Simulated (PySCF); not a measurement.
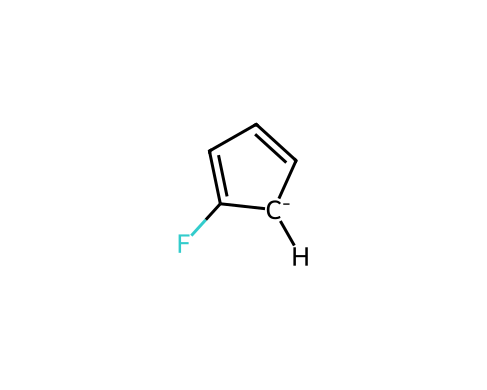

The species has charge −1 and is a spin singlet. The geometry was computed by an optimisation with PBE0-D3(BJ)/def2-SVP. No frequency run is at hand to confirm it as a minimum. Properties computed with B3LYP/def2-SVPD, gas phase (PySCF 2.14.0).

Computed properties:

The species is C5H4F(-) (`Fc1ccc[cH-]1`).
- mean static polarisability: 68.9 bohr³

Time and hardware: the TDDFT B3LYP/def2-SVPD run behind this (10 atoms in its input) took 33 s of wall time on one thread (processor not recorded).
